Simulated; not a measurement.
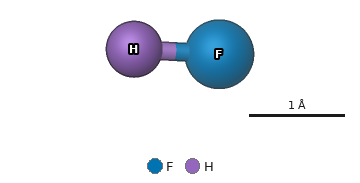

**Figure 1.** The input geometry (ball-and-stick view, seen at a tilt). Bond lengths as drawn: F–H 0.93 Å.

## Geometry relaxation, with input and output: HF

HF, computed with RKS BHLYP-D4/def2-SVP.

Input file
```yaml
crystal:
  periodic: [false, false, false]
  atoms:
    - { symbol: F, position_ang: [0.0, 0.0, 0.038811] }
    - { symbol: H, position_ang: [0.0, 0.0, 0.971189] }
basis:
  gaussian: { orbitals: def2-SVP }
hamiltonian:
  xc: { name: BHLYP }
  dispersion: d4
output:
  forces: true
relax:
  f_tol: 0.003
  max_steps: 120
```

Hardware: 1 thread of Arm Neoverse N1, 98 GiB of memory available, shared host.

Launched with:
```bash
dft run input.yaml --threads 1 --pin off --max-ram 2560MiB --backend cpu --events-out ev --progress --plain --runs-dir out
```

The program's output
```
The last accepted step is kept in [file] (removed where the run ends without a failure and the disk answers)
Engine: dft, aarch64-unknown-linux-gnu
Functional definition: BHLYP
  parameter a = 0.5
  exchange = (1 - a)*b88_x + a*exact_x
  correlation = lyp_c
191 factors; integrals over basis functions are off by at most 3.6e-4 eV
mean field evaluation 1: about -2728.5612 eV, gradient 2.7e1 eV
mean field evaluation 2: about -2728.7608 eV, gradient 2.6e1 eV
mean field evaluation 4: about -2729.7131 eV, gradient 1.6e-1 eV
mean field evaluation 8: about -2729.7127 eV, gradient 1.0e-4 eV
mean field -2729.71266406 eV, -100.3150901384 hartree, gradient 7.1e-6 eV, S^2 0.000000; 0 other end points of the search recorded, 0 dependent functions left out
the calculation of the forces begins
reference -2729.71271553 eV, -100.3150920298 hartree; 5, 5 occupied and 14, 14 virtual orbitals, 191 factors
relax step   1: F+E_penalty+E_count = -2729.71439664 eV  Δ(F+E_penalty+E_count) = +0.000e0 eV  max|allowed force component| = 1.192e0 eV/Å  Δτ_max = 0.0000 Å  (20 SCF iters, accepted)
these checks for a lower state are left out or cut short: starts, cluster_reference, orbital_swaps, neighbouring_geometries, increment
191 factors; integrals over basis functions are off by at most 3.4e-4 eV
mean field evaluation 16: about -2729.7244 eV, gradient 8.1e-6 eV
mean field -2729.72441147 eV, -100.3155218478 hartree, gradient 1.2e-5 eV, S^2 0.000000; 0 other end points of the search recorded, 0 dependent functions left out
the calculation of the forces begins
reference -2729.72446083 eV, -100.3155236619 hartree; 5, 5 occupied and 14, 14 virtual orbitals, 191 factors
relax step   2: F+E_penalty+E_count = -2729.72613796 eV  Δ(F+E_penalty+E_count) = -1.174e-2 eV  max|allowed force component| = 2.311e-1 eV/Å  Δτ_max = 0.0081 Å  (21 SCF iters, accepted)
these checks for a lower state are left out or cut short: starts, cluster_reference, orbital_swaps, neighbouring_geometries, increment
191 factors; integrals over basis functions are off by at most 3.4e-4 eV
mean field -2729.72483400 eV, -100.3155373756 hartree, gradient 9.9e-6 eV, S^2 0.000000; 0 other end points of the search recorded, 0 dependent functions left out
the calculation of the forces begins
reference -2729.72488288 eV, -100.3155391720 hartree; 5, 5 occupied and 14, 14 virtual orbitals, 191 factors
relax step   3: F+E_penalty+E_count = -2729.72655905 eV  Δ(F+E_penalty+E_count) = -4.211e-4 eV  max|allowed force component| = 1.246e-2 eV/Å  Δτ_max = 0.0019 Å  (21 SCF iters, accepted)
these checks for a lower state are left out or cut short: starts, cluster_reference, orbital_swaps, neighbouring_geometries, increment
191 factors; integrals over basis functions are off by at most 3.4e-4 eV
mean field -2729.72483444 eV, -100.3155373916 hartree, gradient 1.1e-5 eV, S^2 0.000000; 0 other end points of the search recorded, 0 dependent functions left out
the calculation of the forces begins
reference -2729.72488336 eV, -100.3155391895 hartree; 5, 5 occupied and 14, 14 virtual orbitals, 191 factors
relax step   4: F+E_penalty+E_count = -2729.72655961 eV  Δ(F+E_penalty+E_count) = -5.594e-7 eV  max|allowed force component| = 9.109e-3 eV/Å  Δτ_max = 0.0002 Å  (16 SCF iters, accepted)
these checks for a lower state are left out or cut short: starts, cluster_reference, orbital_swaps, neighbouring_geometries, increment
191 factors; integrals over basis functions are off by at most 3.4e-4 eV
mean field evaluation 32: about -2729.7248 eV, gradient 1.2e-5 eV
mean field -2729.72483513 eV, -100.3155374172 hartree, gradient 1.3e-5 eV, S^2 0.000000; 0 other end points of the search recorded, 0 dependent functions left out
the calculation of the forces begins
reference -2729.72488404 eV, -100.3155392145 hartree; 5, 5 occupied and 14, 14 virtual orbitals, 191 factors
relax step   5: F+E_penalty+E_count = -2729.72656026 eV  Δ(F+E_penalty+E_count) = -6.449e-7 eV  max|allowed force component| = 4.260e-6 eV/Å  Δτ_max = 0.0001 Å  (15 SCF iters, accepted)
```

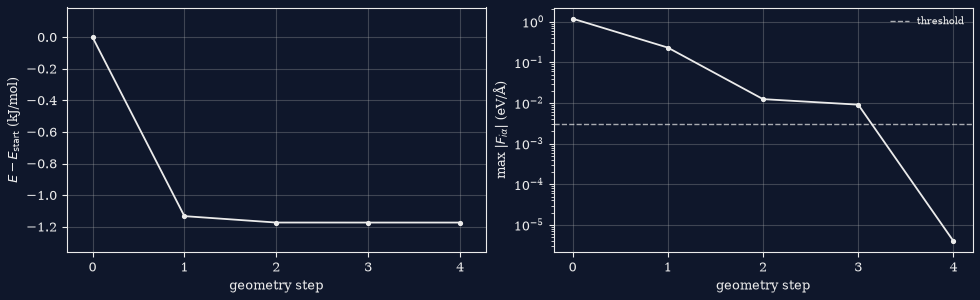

**Figure 2.** Progress of the relaxation, step by step (the first geometry is step 0 here and step 1 in the log). The largest moves after the best rigid fit, 0.010 Å, are those of F1 and H2. Largest moves by element: F 0.010 Å, H 0.010 Å. Distances before and after: F1–H2 0.932 → 0.912 Å. After 4 geometry steps the energy has fallen by 1.17 kJ/mol. The largest force component goes from 1.2 to under 0.0001 eV/Å. (Atoms are counted from 1 in the order of the input.)

```
191 factors; integrals over basis functions are off by at most 3.4e-4 eV
mean field -2729.72483513 eV, -100.3155374172 hartree, gradient 1.3e-5 eV, S^2 0.000000; 1 other end points of the search recorded, 0 dependent functions left out
the calculation of the forces begins
reference -2729.72488404 eV, -100.3155392145 hartree; 5, 5 occupied and 14, 14 virtual orbitals, 191 factors
Total energy: -2729.72660916 eV, -100.3156026115 hartree
Atom 0 at    -0.000000     0.000000     0.048767 Å, force    -0.000000     0.000000     0.000004 eV/Å
Atom 1 at     0.000000    -0.000000     0.961233 Å, force     0.000000    -0.000000    -0.000004 eV/Å
Dipole moment:     0.000000     0.000000     0.395324 e Å
```

Trajectory as extended XYZ (Å, eV, eV/Å), 5 frames, from step=1 to step=5
```
2
Properties=species:S:1:pos:R:3:forces:R:3 step=1 energy=-2729.71440
F     0.0000    0.0000    0.0388    0.0000   0.0000   1.1924
H     0.0000    0.0000    0.9712    0.0000   0.0000  -1.1924
2
Properties=species:S:1:pos:R:3:forces:R:3 step=2 energy=-2729.72614
F     0.0000    0.0000    0.0469    0.0000   0.0000   0.2311
H     0.0000    0.0000    0.9631    0.0000   0.0000  -0.2311
2
Properties=species:S:1:pos:R:3:forces:R:3 step=3 energy=-2729.72656
F     0.0000    0.0000    0.0489    0.0000   0.0000  -0.0125
H     0.0000    0.0000    0.9611    0.0000   0.0000   0.0125
2
Properties=species:S:1:pos:R:3:forces:R:3 step=4 energy=-2729.72656
F     0.0000    0.0000    0.0487    0.0000   0.0000   0.0091
H     0.0000    0.0000    0.9613    0.0000   0.0000  -0.0091
2
Properties=species:S:1:pos:R:3:forces:R:3 step=5 energy=-2729.72656
F     0.0000    0.0000    0.0488    0.0000   0.0000   0.0000
H     0.0000    0.0000    0.9612    0.0000   0.0000   0.0000
```

Key numbers

```tsv
quantity	value
outcome	converged
total energy	−2729.7266 eV
mean-field energy	−2729.7249 eV
largest force (length of the vector) at the end	under 0.001 eV/Å
wall time	1.6 s
peak memory	0.077 GiB
```
